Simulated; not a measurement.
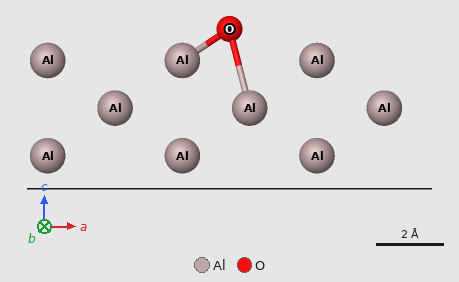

A slab of composition Al18O, before the constrained relaxation. Style: ball-and-stick. Shown: the cell of the calculation, outlined in the plane, without the vacuum (origin shifted), along the b axis.

It is O on Al(110), set down by a guess. The run was meant to prepare an end point of a later path (adatom hop) calculation, from a guessed geometry; whether the relaxed structure still is that end point isn't judged here. 6 atoms are held fixed.

Theory: DFT PBE, scalar-relativistic, plane waves, PAW.

Input
```yaml
crystal:
  lattice:
    - [12.15, 0.0, 0.0]
    - [0.0, 5.727565, 0.0]
    - [0.0, 0.0, 14.863782]
  atoms:
    - { symbol: Al, position: [0.0, 0.0, 0.0672776] }
    - { symbol: Al, position: [0.3333333, 0.0, 0.0672776] }
    - { symbol: Al, position: [0.6666667, 0.0, 0.0672776] }
    - { symbol: Al, position: [0.0, 0.5, 0.0672776] }
    - { symbol: Al, position: [0.3333333, 0.5, 0.0672776] }
    - { symbol: Al, position: [0.6666667, 0.5, 0.0672776] }
    - { symbol: Al, position: [0.1666667, 0.25, 0.1636119] }
    - { symbol: Al, position: [0.5, 0.25, 0.1636119] }
    - { symbol: Al, position: [0.8333333, 0.25, 0.1636119] }
    - { symbol: Al, position: [0.1666667, 0.75, 0.1636119] }
    - { symbol: Al, position: [0.5, 0.75, 0.1636119] }
    - { symbol: Al, position: [0.8333333, 0.75, 0.1636119] }
    - { symbol: Al, position: [0.0, 0.0, 0.2599461] }
    - { symbol: Al, position: [0.3333333, 0.0, 0.2599461] }
    - { symbol: Al, position: [0.6666667, 0.0, 0.2599461] }
    - { symbol: Al, position: [0.0, 0.5, 0.2599461] }
    - { symbol: Al, position: [0.3333333, 0.5, 0.2599461] }
    - { symbol: Al, position: [0.6666667, 0.5, 0.2599461] }
    - { symbol: O, position: [0.4500577, 0.3486181, 0.3238599] }
basis:
  ecutwfc: 420.0
kpoints:
  mp_grid: { grid: [2, 4, 1] }
hamiltonian:
  xc: pbe
scf:
  occupations: { method: gaussian, width: 0.05 }
  lower_state_search: "off"
relax:
  f_tol: 0.03
  max_steps: 60
  adjacent_minimum: "off"
  constraints: [{ sites: [0, 1, 2, 3, 4, 5] }]
```

Run as
```bash
dft run input.yaml --threads 2 --pin off --max-ram 5120MiB --backend cpu --events-out ev --progress --plain --runs-dir out
```

Q: What does the optimiser find from here?

A: Over 7 geometry steps the energy falls by 1.991 eV per cell of the calculation. Largest force component left free by the constraints: 2.5 eV/Å at the start, 0.029 eV/Å at the end. O19 moves most: 1.03 Å at 56° to the normal (−c side). By element the largest moves are O 1.03 Å, Al 0.28 Å. The cell doesn't change. Near-neighbour distances that change, for instance: Al14–O19 2.627 → 1.832 Å, Al8–O19 2.522 → 1.944 Å, Al17–O19 1.915 → 1.833 Å. New near contacts form, among them: Al14–O19 (2.63 → 1.83 Å). Cost: 49 s on 2 threads of AMD EPYC 7B13 (Zen 3), with other jobs on the host, peak memory 1.1 GiB.

The structure at the end:

```xyz
19
Lattice="12.1500 0.0000 0.0000 0.0000 5.7276 0.0000 0.0000 0.0000 14.8638" Properties=species:S:1:pos:R:3 pbc="T T T"
Al    0.0000    0.0000    1.0000
Al    4.0500    0.0000    1.0000
Al    8.1000    0.0000    1.0000
Al    0.0000    2.8638    1.0000
Al    4.0500    2.8638    1.0000
Al    8.1000    2.8638    1.0000
Al    2.0178    1.4325    2.3561
Al    6.0305    1.4355    2.7047
Al   10.1460    1.4346    2.5057
Al    2.0108    4.2956    2.3200
Al    6.0643    4.3006    2.3602
Al   10.1163    4.2966    2.3919
Al    0.0435    5.7236    3.8655
Al    3.9698    5.5933    3.8305
Al    8.1398    5.7140    3.8832
Al    0.0448    2.8723    3.8656
Al    3.9754    3.0121    3.8319
Al    8.1368    2.8856    3.8840
O     4.8239    1.4372    4.2292
```

After the run, drawn alike:

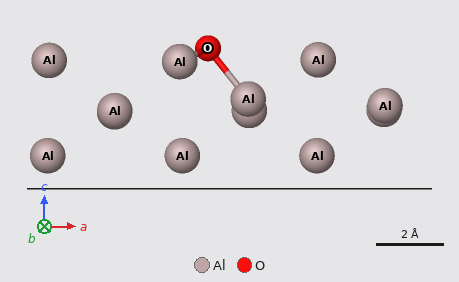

Limits of the set-up: the periodic images lie only 5.7 Å apart, so the values are limited by the cell's size.
